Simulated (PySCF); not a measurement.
# C$_{3}$H$_{11}$NO$_{2}$Si$_{2}$: what the fields show

| atom | x (Å) | y (Å) | z (Å) |
| --- | --- | --- | --- |
| C | 3.0595 | -0.1354 | 1.1401 |
| N | 2.0264 | -0.6812 | 0.6809 |
| C | 1.9014 | -0.9761 | -0.7004 |
| Si | 0.5995 | 0.2604 | -1.4311 |
| Si | -0.9746 | 0.5106 | 0.2091 |
| O | -0.7734 | -0.6019 | 1.3811 |
| O | -2.3822 | 0.2583 | -0.5551 |
| C | -3.6505 | 0.1343 | 0.0157 |
| H | 3.0915 | 0.1088 | 2.1915 |
| H | 3.9421 | 0.1084 | 0.5419 |
| H | 2.8564 | -0.9265 | -1.2394 |
| H | 1.4991 | -1.9866 | -0.7874 |
| H | 0.2909 | -0.2835 | -2.7610 |
| H | 1.3564 | 1.5015 | -1.6675 |
| H | -1.0134 | 1.8169 | 0.8905 |
| H | 0.1282 | -0.8505 | 1.6044 |
| H | -4.3524 | -0.1352 | -0.7745 |
| H | -3.6529 | -0.6390 | 0.7857 |
| H | -3.9617 | 1.0789 | 0.4681 |

Geometry: GFN2-xTB.

Computed with PBE0/pcSseg-1, SCF density, gas phase, non-relativistic (PySCF 2.14.0).

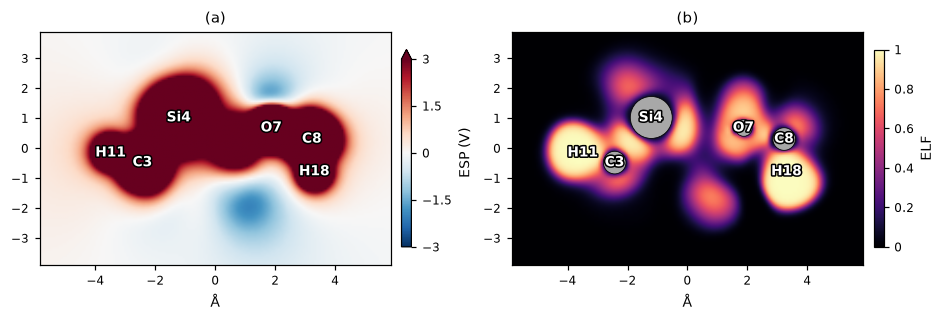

Figure 1. (a) molecular electrostatic potential; (b) electron localisation function on the plane of atoms O7, C8 and H18. Grey discs cover the atomic cores in the ELF map.

Question: What does the map show?

Answer:
- The plane passes through C, Si, O and H nuclei.
- C–O (1.40 Å): the ELF peaks at about 0.90 between the atoms, as expected for a shared but strongly polarised pair.
- C–Si (1.94 Å): the ELF peaks at about 0.95 between the atoms, as expected for localised, covalent bonding.
- The ELF also peaks beside O7, away from the bonds: lone-pair regions.
- In this plane, outside the dense part of the molecule, the potential is most negative (−2.0 V) near O6, which lies off the plane.

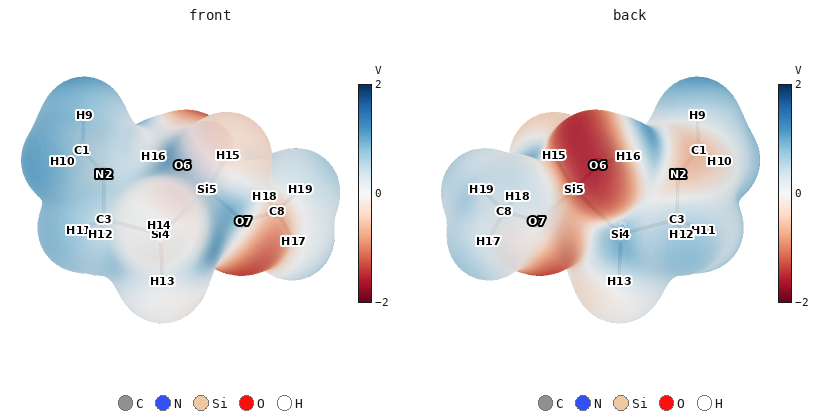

Figure 2. The molecular electrostatic potential painted on the density surface at 0.002 e/bohr³, seen from the front and from behind; the colour scale runs from red (negative) to blue (positive).

Question: Which sites attract a positive test charge, and which a negative one?

Answer: A positive charge is drawn to the negative regions and a negative charge to the positive ones. The most negative region (about −1.6 V) lies over O6, the most positive (about +1.1 V) over Si4, H9, H10 and H16. O6 is a likely acceptor of a hydrogen bond.

Question: What dipole moment does the calculation give?

Answer: Its dipole moment is 1.78 D.

Timing: the PBE0/pcSseg-1 NMR shielding run behind this (19 atoms in its input) took 55 s on one thread of Arm Neoverse V1, with a peak memory of 0.89 GiB. The host was shared with other jobs, which can slow a run.
